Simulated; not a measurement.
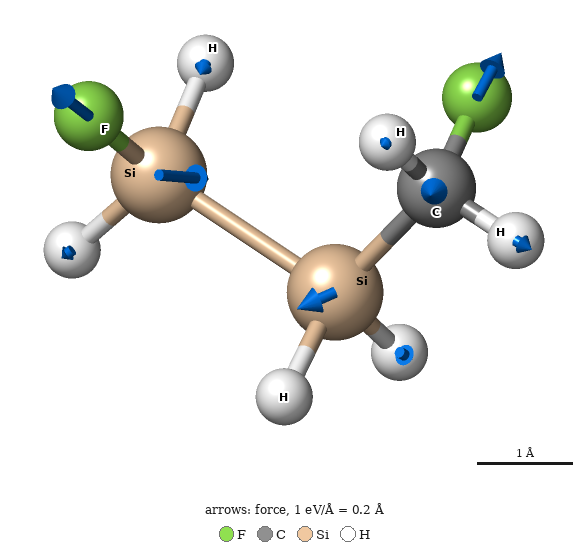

Starting geometry of CH$_{6}$F$_{2}$Si$_{2}$ (coarse preliminary run) with the computed forces as blue arrows. The picture is a ball-and-stick view, seen at a tilt.

The start comes from a force field.

All numbers below come from RKS PBE-D4/def2-SVP.

The input:
```yaml
crystal:
  periodic: [false, false, false]
  atoms:
    - {symbol: F, position_ang: [-1.813900, 1.147100, -0.193700]}
    - {symbol: C, position_ang: [-0.655700, 1.276700, -0.826200]}
    - {symbol: Si, position_ang: [0.123600, -0.369200, -0.835400]}
    - {symbol: Si, position_ang: [0.588500, -0.944100, 1.369800]}
    - {symbol: F, position_ang: [1.461100, 0.124600, 2.066600]}
    - {symbol: H, position_ang: [-0.065000, 2.053500, -0.300500]}
    - {symbol: H, position_ang: [-0.806000, 1.641900, -1.838000]}
    - {symbol: H, position_ang: [-0.645100, -1.372000, -1.525400]}
    - {symbol: H, position_ang: [1.452400, -0.293900, -1.524600]}
    - {symbol: H, position_ang: [1.195200, -2.275800, 1.472600]}
    - {symbol: H, position_ang: [-0.769800, -1.045600, 2.155300]}
basis:
  gaussian: {orbitals: def2-SVP}
hamiltonian: {xc: pbe, dispersion: d4}
relax: {f_tol: 0.03, max_steps: 200}
```

Command:
```bash
dft run in.yaml --threads 4 --pin off --events-out ev --progress --plain --max-ram 10444MiB
```

### What follows when this structure is relaxed?

It isn't relaxed: the largest force vector, on Si4, is 4.71 eV/Å. The final displacements have little in common with the starting forces (cosine between the two patterns 0.16). F5 moves most after the best rigid fit: 0.37 Å. Largest moves by element: F 0.37 Å, H 0.28 Å, Si 0.12 Å, C 0.07 Å. Among the contacts that change: Si4–F5 1.546 → 1.651 Å, C2–Si3 1.821 → 1.920 Å, F1–C2 1.326 → 1.398 Å, Si4–H11 1.572 → 1.504 Å. Among the angles between lasting bonds that change: Si4–Si3–H9 105.7° → 112.2°, Si3–Si4–F5 111.7° → 105.4°, Si3–C2–H6 114.1° → 110.0°. The energy falls by 55.5 kJ/mol in 11 accepted moves (13 points after the start). The largest force component goes from 3.8 to 0.023 eV/Å. The line search rejected the trial steps at points 3, 10 of the run, counted from 0. The forces were under the threshold at step 5 (counted from 0), but the run went on from there.

Time and hardware: a run of the calculation behind this (11 atoms in its input) took 27 s of wall time on 4 threads of Arm Neoverse N1. The host was shared, so the time is rough. The program was a development build.
